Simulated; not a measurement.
# ZrTlS2: a trial structure relaxed, part 2 of 3

Aim: relax ZrTlS2 from this start, random cell with space group Pmmn (No. 59), and see where it ends.

DFT PBE, scalar-relativistic, plane waves, PAW. Earlier steps stand in the parts before.

### Step 3. Rough relaxation on the coarse mesh

The input, input.yaml:

```yaml
crystal:
  lattice:
    - [3.5555034725, 0.0, 0.0]
    - [0.0, 6.4869559434, 0.0]
    - [0.0, 0.0, 9.0513372083]
  atoms:
    - { symbol: Zr, position: [0.0, 0.0, 0.0537462506] }
    - { symbol: Zr, position: [0.5, 0.5, 0.9462537494] }
    - { symbol: Tl, position: [0.5, 0.5, 0.4559266013] }
    - { symbol: Tl, position: [0.0, 0.0, 0.5440733987] }
    - { symbol: S, position: [0.0, 0.2567429212, 0.8353451109] }
    - { symbol: S, position: [0.0, 0.7432570788, 0.8353451109] }
    - { symbol: S, position: [0.5, 0.2432570788, 0.1646548891] }
    - { symbol: S, position: [0.5, 0.7567429212, 0.1646548891] }
basis:
  ecutwfc: 420
kpoints:
  mp_grid: { grid: [6, 4, 2] }
hamiltonian:
  xc: pbe
scf:
  occupations: { method: gaussian, width: 0.1 }
  lower_state_search: "off"
output:
  forces: true
  stress: true
  eigenvalues: true
relax:
  adjacent_minimum: "off"
  f_tol: 0.04
  max_steps: 70
  cell: { stress_tol: 0.4 }
```

The run is started by

```bash
$ dft run input.yaml --threads 1 --pin off --max-ram 2560MiB --backend cpu --events-out ev --progress --plain --runs-dir out
```

The log of the run:

```text
Warning: RAYON_NUM_THREADS=1 ignored (pool sized by the plan → 1); use --threads N
Engine: dft, aarch64-unknown-linux-gnu
Pseudopotentials: kind: paw
Pseudopotential: Zr, paw, valence charge 12, recommended cutoff 420 eV (normal), Zr.paw
Pseudopotential: Tl, paw, valence charge 13, recommended cutoff 420 eV (normal), Tl.paw
Pseudopotential: S, paw, valence charge 6, recommended cutoff 420 eV (normal), S.paw
Functional definition: PBE
  parameter kappa = 0.804
  parameter beta = 0.06672455060314922
  exchange = pbe_x(kappa = kappa, mu = beta*pi^2/3)
  correlation = pbe_c(beta = beta)
Crystal: 8 atoms, lattice volume = 208.764 Å³
Basis set: ecut = 420 eV, 4061 PW (Γ), exchange–correlation on 48×90×128 points (8 copies of the dense FFT grid, shifted against one another)
Bands: 45, of which v1, the nominal top of the filled ones, is band 37 counted from 1 (36 counted from 0)
Symmetry: 8 space group operations
Space group: Pmmn (ITA 59), of the structure as read, at distance tolerance 5.9e-5 Å
k-points: 24 of 48
Non-local potential: Zr, projectors of the file, l = 0: 3, l = 1: 2, l = 2: 2, l = 3: 2
Non-local potential: Tl, projectors of the file, l = 0: 2, l = 1: 2, l = 2: 2, l = 3: 1
Non-local potential: S, projectors of the file, l = 0: 2, l = 1: 2, l = 2: 2
PAW form: soft (Blöchl's): semilocal exchange-correlation on the pseudo side does not see the compensation charge
PAW one-centre angular grid: Zr, 590 points (default); XC on 64 Gauss nodes
PAW one-centre angular grid: Tl, 590 points (default); XC on 64 Gauss nodes
PAW one-centre angular grid: S, 110 points (default); XC on 64 Gauss nodes
Initial density: superposition of atomic densities (neutral atoms: chi_scale 0, normalization atom), corrected by the library's trained network
Initial wavefunctions: pseudopotential atomic-orbital guess
Functional: x = pbe(κ = 0.804, μ = 0.2195149727645171), c = pbe(β = 0.06672455060314922)
SCF iter   1: F=—  HF=-34873.095864 eV  |F-HF|=—  |Δ(HF+E_count)|=         —  Δρ=3.26e-3  dr2=6.57e-2  ethr=1.77e-3  ⟨swp⟩=6.1  Hψ=4357  notcnv=0
preconditioner: auto → Kerker (q_TF=auto, 2.295 Å⁻¹)  [metal: Δε(μ)=0.053 eV  Ē_g=9.405 eV  σ=0.100 eV  W_gap=0.29  n_scr=44 (ndim 8)  ℏωp=19.6 eV  f_vac=0.006  D(μ)=3.53/eV (n_scr^D=14)]
SCF iter   2: F=—  HF=-34873.095288 eV  |F-HF|=—  |Δ(HF+E_count)|=   5.76e-4  Δρ=1.85e-3  dr2=1.63e-2  ethr=8.88e-5  ⟨swp⟩=1.0  Hψ=1272  notcnv=0
SCF iter   3: F=—  HF=-34873.097133 eV  |F-HF|=—  |Δ(HF+E_count)|=   1.85e-3  Δρ=5.08e-4  dr2=2.19e-3  ethr=2.20e-5  ⟨swp⟩=1.7  Hψ=1166  notcnv=0
SCF iter   4: F=—  HF=-34873.097241 eV  |F-HF|=—  |Δ(HF+E_count)|=   1.08e-4  Δρ=1.77e-4  dr2=1.35e-4  ethr=2.96e-6  ⟨swp⟩=1.8  Hψ=1157  notcnv=0
SCF iter   5: F=—  HF=-34873.097295 eV  |F-HF|=—  |Δ(HF+E_count)|=   5.42e-5  Δρ=6.29e-5  dr2=1.45e-5  ethr=1.83e-7  ⟨swp⟩=2.0  Hψ=1593  notcnv=0
SCF iter   6: F=—  HF=-34873.097361 eV  |F-HF|=—  |Δ(HF+E_count)|=   6.57e-5  Δρ=1.62e-5  dr2=1.07e-6  ethr=1.96e-8  ⟨swp⟩=2.0  Hψ=1736  notcnv=0
SCF iter   7: F=—  HF=-34873.097361 eV  |F-HF|=—  |Δ(HF+E_count)|=   5.21e-7  Δρ=5.15e-6  dr2=1.69e-7  ethr=1.44e-9  ⟨swp⟩=2.0  Hψ=1440  notcnv=0
SCF iter   8: F=-34873.097361 eV  HF=-34873.097361 eV  |F-HF|=4.35e-9  |Δ(HF+E_count)|=   4.87e-8  Δρ=1.84e-6  dr2=2.49e-8  ethr=1.35e-10  ⟨swp⟩=9.0  Hψ=3980  notcnv=0
SCF 1 converged in 8 iterations: F = -34873.097361 eV  dr2 = 2.49e-8
relax step   1: F+E_penalty+E_count = -34873.09736123 eV  Δ(F+E_penalty+E_count) = +0.000e0 eV  max|allowed force component| = 5.819e-2 eV/Å  Δτ_max = 0.0000 Å  P = +0.102 GPa  Ω = 208.764 Å³  (8 SCF iters, dr2 threshold 1.00e-7 eV, accepted)
Crystal: 8 atoms, lattice volume = 206.735 Å³
Basis set: ecut = 420 eV, 4019 PW (Γ), exchange–correlation on 48×90×128 points (8 copies of the dense FFT grid, shifted against one another)
Initial density: handed on by an earlier stage of this run
Initial wavefunctions: those handed on with the density
iter 1 solved again at ethr=2.06e-5 eV; its pass at ethr=3.10e-3 eV (dr2=1.52e-2 eV) is discarded
SCF iter   1: F=—  HF=-34873.107728 eV  |F-HF|=—  |Δ(HF+E_count)|=         —  Δρ=1.62e-3  dr2=1.50e-2  ethr=2.06e-5  ⟨swp⟩=1.0  Hψ=5108  notcnv=0
preconditioner: auto → Resta (q_TF=auto, 2.299 Å⁻¹)  ε∞=5.4  [insulator: Δε(μ)=0.099 eV  Ē_g=9.362 eV  σ=0.100 eV  W_gap=0.52  n_scr=44 (ndim 8)  ℏωp=19.7 eV  f_vac=0.006  D(μ)=4.16/eV (n_scr^D=20)  ε∞_Penn≈5.4]
SCF iter   2: F=—  HF=-34873.105515 eV  |F-HF|=—  |Δ(HF+E_count)|=   2.21e-3  Δρ=7.42e-4  dr2=1.57e-3  ethr=2.02e-5  ⟨swp⟩=1.3  Hψ=1181  notcnv=0
SCF iter   3: F=—  HF=-34873.105214 eV  |F-HF|=—  |Δ(HF+E_count)|=   3.01e-4  Δρ=2.29e-4  dr2=1.40e-4  ethr=2.12e-6  ⟨swp⟩=2.0  Hψ=1497  notcnv=0
SCF iter   4: F=—  HF=-34873.105428 eV  |F-HF|=—  |Δ(HF+E_count)|=   2.15e-4  Δρ=5.48e-5  dr2=1.67e-5  ethr=1.89e-7  ⟨swp⟩=2.7  Hψ=1686  notcnv=0
SCF iter   5: F=—  HF=-34873.105431 eV  |F-HF|=—  |Δ(HF+E_count)|=   2.09e-6  Δρ=1.74e-5  dr2=1.10e-6  ethr=2.25e-8  ⟨swp⟩=2.3  Hψ=1432  notcnv=0
SCF iter   6: F=-34873.105431 eV  HF=-34873.105431 eV  |F-HF|=3.00e-8  |Δ(HF+E_count)|=   8.57e-7  Δρ=4.71e-6  dr2=9.53e-8  ethr=5.49e-10  ⟨swp⟩=6.3  Hψ=4352  notcnv=0
the search or the solves at the SCF's close seem to have found levels that the self-consistency loop had missed (the run counts 1). By its estimate they hold under 1e-12 electrons; where the run keeps them, the occupations were computed again with them
SCF 2 converged in 6 iterations: F = -34873.105431 eV  dr2 = 9.53e-8
relax step   2: F+E_penalty+E_count = -34873.10543143 eV  Δ(F+E_penalty+E_count) = -8.070e-3 eV  max|allowed force component| = 9.937e-2 eV/Å  Δτ_max = 0.0631 Å  P = -0.224 GPa  Ω = 206.735 Å³  energy of the carried Pulay correction = +2.797e-4 eV  (6 SCF iters, dr2 threshold 4.06e-7 eV, accepted)
Crystal: 8 atoms, lattice volume = 205.255 Å³
Basis set: ecut = 420 eV, 3975 PW (Γ), exchange–correlation on 48×90×128 points (8 copies of the dense FFT grid, shifted against one another)
iter 1 solved again at ethr=7.80e-6 eV; its pass at ethr=3.10e-3 eV (dr2=5.77e-3 eV) is discarded
SCF iter   1: F=—  HF=-34873.111613 eV  |F-HF|=—  |Δ(HF+E_count)|=         —  Δρ=1.00e-3  dr2=5.73e-3  ethr=7.80e-6  ⟨swp⟩=2.0  Hψ=5180  notcnv=0
preconditioner: auto → Kerker (q_TF=auto, 2.302 Å⁻¹)  [metal: Δε(μ)=0.082 eV  Ē_g=9.368 eV  σ=0.100 eV  W_gap=0.44  n_scr=44 (ndim 8)  ℏωp=19.7 eV  f_vac=0.007  D(μ)=4.45/eV (n_scr^D=22)]
SCF iter   2: F=—  HF=-34873.110887 eV  |F-HF|=—  |Δ(HF+E_count)|=   7.26e-4  Δρ=5.11e-4  dr2=1.24e-3  ethr=7.74e-6  ⟨swp⟩=1.0  Hψ=1080  notcnv=0
SCF iter   3: F=—  HF=-34873.110641 eV  |F-HF|=—  |Δ(HF+E_count)|=   2.46e-4  Δρ=1.40e-4  dr2=1.31e-4  ethr=1.68e-6  ⟨swp⟩=2.3  Hψ=1677  notcnv=0
SCF iter   4: F=—  HF=-34873.110889 eV  |F-HF|=—  |Δ(HF+E_count)|=   2.48e-4  Δρ=6.12e-5  dr2=2.64e-5  ethr=1.77e-7  ⟨swp⟩=2.3  Hψ=1462  notcnv=0
SCF iter   5: F=—  HF=-34873.110887 eV  |F-HF|=—  |Δ(HF+E_count)|=   1.90e-6  Δρ=2.37e-5  dr2=4.03e-6  ethr=3.57e-8  ⟨swp⟩=2.2  Hψ=1453  notcnv=0
SCF iter   6: F=-34873.110889 eV  HF=-34873.110888 eV  |F-HF|=1.35e-7  |Δ(HF+E_count)|=   1.10e-6  Δρ=8.01e-6  dr2=2.74e-7  ethr=8.34e-10  ⟨swp⟩=3.8  Hψ=4289  notcnv=0
SCF 3 converged in 6 iterations: F = -34873.110889 eV  dr2 = 2.74e-7
relax step   3: F+E_penalty+E_count = -34873.11088856 eV  Δ(F+E_penalty+E_count) = -5.457e-3 eV  max|allowed force component| = 4.778e-2 eV/Å  Δτ_max = 0.0480 Å  P = -0.120 GPa  Ω = 205.255 Å³  energy of the carried Pulay correction = +4.855e-4 eV  (6 SCF iters, dr2 threshold 6.17e-7 eV, accepted)
Crystal: 8 atoms, lattice volume = 204.844 Å³
Basis set: ecut = 420 eV, 3947 PW (Γ), exchange–correlation on 48×90×128 points (8 copies of the dense FFT grid, shifted against one another)
iter 1 solved again at ethr=2.45e-6 eV; its pass at ethr=3.10e-3 eV (dr2=1.81e-3 eV) is discarded
SCF iter   1: F=—  HF=-34873.112987 eV  |F-HF|=—  |Δ(HF+E_count)|=         —  Δρ=7.65e-4  dr2=2.05e-3  ethr=2.45e-6  ⟨swp⟩=2.7  Hψ=5002  notcnv=0
preconditioner: auto → Kerker (q_TF=auto, 2.302 Å⁻¹)  [metal: Δε(μ)=0.043 eV  Ē_g=9.372 eV  σ=0.100 eV  W_gap=0.24  n_scr=44 (ndim 8)  ℏωp=19.8 eV  f_vac=0.009  D(μ)=4.57/eV (n_scr^D=26)]
SCF iter   2: F=—  HF=-34873.112656 eV  |F-HF|=—  |Δ(HF+E_count)|=   3.31e-4  Δρ=3.93e-4  dr2=5.24e-4  ethr=2.45e-6  ⟨swp⟩=2.3  Hψ=1477  notcnv=0
SCF iter   3: F=—  HF=-34873.112556 eV  |F-HF|=—  |Δ(HF+E_count)|=   1.00e-4  Δρ=1.05e-4  dr2=5.98e-5  ethr=7.08e-7  ⟨swp⟩=2.0  Hψ=1476  notcnv=0
SCF iter   4: F=—  HF=-34873.112817 eV  |F-HF|=—  |Δ(HF+E_count)|=   2.62e-4  Δρ=5.28e-5  dr2=2.50e-5  ethr=8.08e-8  ⟨swp⟩=2.0  Hψ=1439  notcnv=0
SCF iter   5: F=—  HF=-34873.112816 eV  |F-HF|=—  |Δ(HF+E_count)|=   1.75e-6  Δρ=1.90e-5  dr2=2.40e-6  ethr=3.38e-8  ⟨swp⟩=2.2  Hψ=1520  notcnv=0
SCF iter   6: F=—  HF=-34873.112816 eV  |F-HF|=—  |Δ(HF+E_count)|=   5.44e-7  Δρ=6.60e-6  dr2=2.05e-7  ethr=3.24e-9  ⟨swp⟩=2.0  Hψ=1532  notcnv=0
SCF iter   7: F=-34873.112816 eV  HF=-34873.112816 eV  |F-HF|=1.40e-8  |Δ(HF+E_count)|=   1.70e-7  Δρ=2.58e-6  dr2=3.47e-8  ethr=1.93e-10  ⟨swp⟩=4.2  Hψ=3639  notcnv=0
SCF 4 converged in 7 iterations: F = -34873.112816 eV  dr2 = 3.47e-8
relax step   4: F+E_penalty+E_count = -34873.11281639 eV  Δ(F+E_penalty+E_count) = -1.928e-3 eV  max|allowed force component| = 2.039e-2 eV/Å  Δτ_max = 0.0485 Å  P = -0.072 GPa  Ω = 204.844 Å³  energy of the carried Pulay correction = +5.429e-4 eV  (7 SCF iters, dr2 threshold 1.43e-7 eV, accepted)
Basis set: ecut = 420 eV, 3947 PW (Γ), exchange–correlation on 48×90×120 points (8 copies of the dense FFT grid, shifted against one another)
Initial wavefunctions: pseudopotential atomic-orbital guess (no wavefunctions were taken with the density)
iter 1 solved again at ethr=4.96e-8 eV; its pass at ethr=3.10e-3 eV (dr2=3.67e-5 eV) is discarded
SCF iter   1: F=—  HF=-34873.112105 eV  |F-HF|=—  |Δ(HF+E_count)|=         —  Δρ=2.89e-5  dr2=2.79e-7  ethr=4.96e-8  ⟨swp⟩=3.1  Hψ=7523  notcnv=0
preconditioner: auto → Kerker (q_TF=auto, 2.302 Å⁻¹)  [metal: Δε(μ)=0.040 eV  Ē_g=9.377 eV  σ=0.100 eV  W_gap=0.22  n_scr=44 (ndim 8)  ℏωp=19.8 eV  f_vac=0.008  D(μ)=4.52/eV (n_scr^D=22)]
SCF iter   2: F=—  HF=-34873.112306 eV  |F-HF|=—  |Δ(HF+E_count)|=   2.00e-4  Δρ=1.52e-5  dr2=7.52e-8  ethr=3.77e-10  ⟨swp⟩=2.0  Hψ=1680  notcnv=0
SCF iter   3: F=—  HF=-34873.112306 eV  |F-HF|=—  |Δ(HF+E_count)|=   2.54e-7  Δρ=1.81e-6  dr2=6.97e-9  ethr=1.02e-10  ⟨swp⟩=2.1  Hψ=1702  notcnv=0
SCF iter   4: F=-34873.112306 eV  HF=-34873.112306 eV  |F-HF|=1.24e-9  |Δ(HF+E_count)|=   6.25e-9  Δρ=5.59e-7  dr2=1.54e-9  ethr=6.92e-12  ⟨swp⟩=5.7  Hψ=4087  notcnv=0
SCF 5 converged in 4 iterations: F = -34873.112306 eV  dr2 = 1.54e-9
relax step   5: F+E_penalty+E_count = -34873.11230601 eV  Δ(F+E_penalty+E_count) = +5.104e-4 eV  max|allowed force component| = 2.030e-2 eV/Å  Δτ_max = 0.0000 Å  P = -0.073 GPa  Ω = 204.844 Å³  stress off target by 1.24e-1 GPa  SCF on the basis re-selected at this cell (its energy is not comparable with the rows above)  (4 SCF iters)
basis re-selected at this cell: Δ(F+E_penalty+E_count) = +5.104e-4 eV, ΔP = -0.001 GPa vs the last step (what re-selecting the basis moved, of the pressure what is left beyond the Pulay correction that the steps carried, after the strain that the cell walked since its last selection, with what the two solves' SCF thresholds leave and, on support functions, any second-order correction that the steps lacked; it is no measure of the basis error at this ecutwfc). The dense FFT grid was sized anew with the basis: this SCF ran on 24×45×60 points, the steps before it on 24×45×64, so part of this shift can come from that change (see relax.cell in the input reference). This SCF's stress stands 1.24e-1 GPa from its target on what of the cell is left free (relax.cell.stress_tol is 4.00e-1 GPa) and its largest allowed force component is 2.03e-2 eV/Å (relax.f_tol is 4.00e-2 eV/Å): within both
SCF converged after 4 iterations
Free energy (F): -34873.112306 eV
Harris-Foulkes:  -34873.112306 eV  (|F-HF|=1.24e-9)
Internal energy: -34873.089711 eV  (E = F + TS)
E sigma→0 (E₀):  -34873.101009 eV
Entropy (-TS):   -0.022595 eV (-2.824 meV/atom)
Fermi energy:    8.527714 eV
--- Per-component energies (eV) ---
  E_band       = -354.216591
  E_kinetic    = 1759.580053
  E_local      = -4433.784540  (includes V_loc(G=0)·N_el)
  E_nonlocal   = 905.775022
  E_hartree    = 1576.869516
  E_xc         = -1174.987729
  E_vxc        = -1017.693484  (∫ρ·V_xc dr)
  E_paw        = -28634.842028  (= ΣΔE_a)
  E_vpaw       = -721.832607  (= ΣTr[D̂ρ^β])
  E_aug_tail   = 0.000123  (compensation charges beyond the density's cutoff)
  E_ewald      = -4871.700128
  E_smearing   = -0.022595  (= −TS)
  E_closure    = 0.000000  (closes the sum)
  Σ components = -34873.112306   (vs F -34873.112306, Δ=0.00e0)
--- Forces (eV/Å), atoms counted from 1 ---
  atom   1  Zr     0.00000000     0.00000000    -0.02030113
  atom   2  Zr     0.00000000     0.00000000     0.02030113
  atom   3  Tl     0.00000000     0.00000000     0.00128443
  atom   4  Tl     0.00000000     0.00000000    -0.00128443
  atom   5  S      0.00000000    -0.00549897     0.01491027
  atom   6  S      0.00000000     0.00549897     0.01491027
  atom   7  S      0.00000000     0.00549897    -0.01491027
  atom   8  S      0.00000000    -0.00549897    -0.01491027
  max |Σ_I F_I| component: 3.47e-18 eV/Å
--- Stress (GPa, compression-positive) ---
       -0.038466       0.000000       0.000000
        0.000000      -0.124470       0.000000
        0.000000       0.000000      -0.056234
  P = ⅓ Tr σ = -0.0731 GPa (-0.731 kbar)
--- Band table (eV; the first three rows and the last of 24) ---
  k-point 0: bands = ["-41.3402", "-41.3286", "-19.5031", "-19.4226", "-19.3946", "-19.3163", "-19.3048", "-19.2711", "-5.5413", "-4.6986", "-4.2214", "-4.1420", "-3.3470", "-3.2710", "-3.2214", "-3.1512", "-3.1187", "-3.0595", "-3.0529", "-3.0519", "-3.0284", "-2.9309", "0.6099", "2.1121", "3.2731", "3.6848", "4.0571", "4.0928", "4.4253", "4.8373", "5.6713", "5.9549", "6.1148", "6.2652", "6.2970", "7.3118", "8.1333", "8.2966", "8.5091", "9.1232", "9.5122", "10.8000", "11.1110", "11.4578", "11.4959"]
  k-point 1: bands = ["-41.3402", "-41.3286", "-19.5031", "-19.4227", "-19.3947", "-19.3163", "-19.3048", "-19.2711", "-5.5199", "-4.7347", "-4.1817", "-4.1811", "-3.3508", "-3.2620", "-3.2210", "-3.1512", "-3.1218", "-3.0602", "-3.0529", "-3.0519", "-3.0285", "-2.9309", "0.7761", "2.3746", "2.5081", "3.4136", "4.0078", "4.2657", "4.8366", "5.2647", "5.3493", "5.6568", "6.1326", "6.2664", "6.5223", "7.3179", "8.4434", "8.5977", "8.7037", "9.3815", "9.5079", "10.1482", "10.6149", "11.1967", "11.4586"]
  k-point 2: bands = ["-41.3385", "-41.3303", "-19.4833", "-19.4115", "-19.4063", "-19.3366", "-19.2999", "-19.2761", "-5.3849", "-4.6952", "-4.3339", "-4.2833", "-3.3309", "-3.2755", "-3.2122", "-3.1219", "-3.1045", "-3.1030", "-3.0463", "-3.0460", "-3.0342", "-2.9617", "0.8370", "2.1855", "3.2510", "3.5589", "4.1229", "4.1315", "4.7685", "4.9388", "5.6574", "5.7316", "5.8058", "5.9585", "6.1823", "6.3199", "8.3781", "8.8326", "9.2347", "9.6030", "9.9465", "10.7768", "11.1483", "11.2035", "11.4057"]
  k-point 23: bands = ["-41.3214", "-41.3214", "-19.5314", "-19.5314", "-19.3821", "-19.3821", "-19.3513", "-19.3513", "-4.4027", "-4.4027", "-4.3042", "-4.3042", "-3.3088", "-3.3088", "-3.1791", "-3.1791", "-3.0788", "-3.0788", "-3.0262", "-3.0262", "-2.9046", "-2.9046", "2.7592", "2.7592", "3.8065", "3.8065", "4.1257", "4.1257", "4.3086", "4.3086", "4.7233", "4.7233", "5.3926", "5.3926", "5.9399", "5.9399", "7.5719", "7.5719", "9.6238", "9.6238", "9.8241", "9.8241", "11.2297", "11.2297", "11.4840"]
--- Relaxed structure (4 steps of the walk, 4 accepted, 1 SCFs on fresh bases) ---
  F+E_penalty+E_count = -34873.11230601 eV   max|allowed force component| = 2.030e-2 eV/Å   (the final SCF, on the basis selected at the relaxed cell)
  cell:  # Å, volume = 204.8436 Å³
    - [3.5784641722477124, 0.0, 0.0]
    - [0.0, 6.464814675268469, 0.0]
    - [0.0, 0.0, 8.854612757839648]
  atoms:
    - { symbol: Zr, position: [-7.141232788589665e-36, -1.6713573854137246e-20, 0.05500868522460011] }
    - { symbol: Zr, position: [0.5, 0.5, 0.9449913147753995] }
    - { symbol: Tl, position: [0.5, 0.5, 0.4735612254158841] }
    - { symbol: Tl, position: [-3.7557594665916014e-36, -1.6713573854137246e-20, 0.526438774584116] }
    - { symbol: S, position: [-5.4484961275906335e-36, 0.2567384270364293, 0.8312926177226905] }
    - { symbol: S, position: [1.9942553787394842e-35, 0.7432615729635705, 0.8312926177226905] }
    - { symbol: S, position: [0.5, 0.24326157296357068, 0.16870738227730947] }
    - { symbol: S, position: [0.5, 0.7567384270364294, 0.16870738227730947] }
```

It took 82 s on 1 thread of Arm Neoverse V1, shared host; peak memory 0.53 GiB.

Relaxation path:

| step | E - E(step 1) (eV/cell) | largest force component (eV/Å) | pressure (GPa) | volume (Å³) |
| --- | --- | --- | --- | --- |
| 1 | 0.0000 | 0.0582 | 0.10 | 208.76 |
| 2 | -0.0081 | 0.0994 | -0.22 | 206.73 |
| 3 | -0.0135 | 0.0478 | -0.12 | 205.26 |
| 4 | -0.0155 | 0.0204 | -0.07 | 204.84 |
| 5 | -0.0149 | 0.0203 | -0.07 | 204.84 |

Step 1 is the start. Step 5 repeats the geometry before it on a plane-wave basis chosen anew for that cell, so its energy need not be comparable with the rows above.

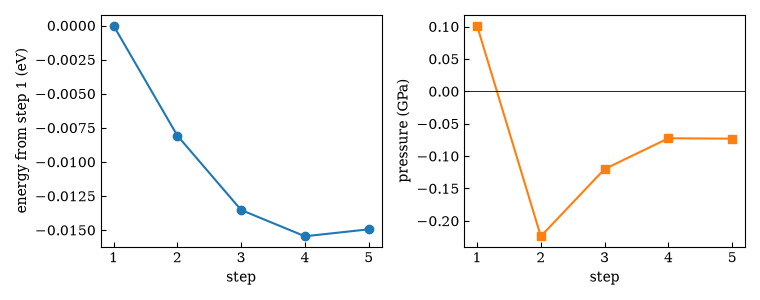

Energy and pressure along the relaxation.

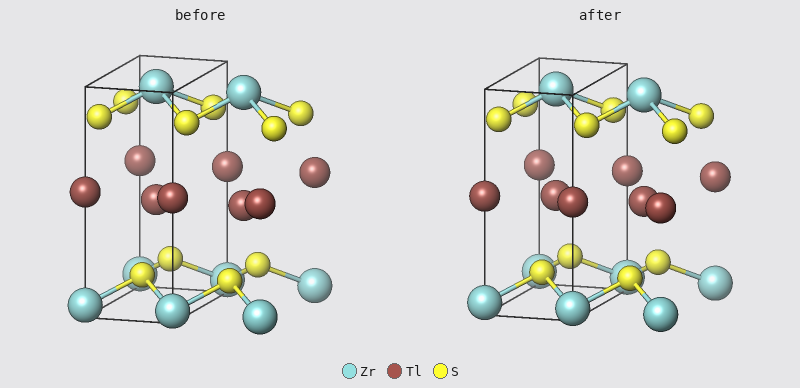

Before and after, at one scale.

|  | before | after | change |
| --- | --- | --- | --- |
| a (Å) | 3.556 | 3.578 | +0.6 % |
| b (Å) | 6.487 | 6.465 | -0.3 % |
| c (Å) | 9.051 | 8.855 | -2.2 % |
| volume (Å³/atom) | 26.10 | 25.61 | -1.9 % |
| shortest distance (Å) | 2.580 | 2.584 | +0.2 % |
| space group (0.01 Å) | Pmmn | Pmmn | same |

The run keeps the 8 symmetry operations of the start, so it could not have lowered the symmetry.

(Continued in part 3 of 3.)
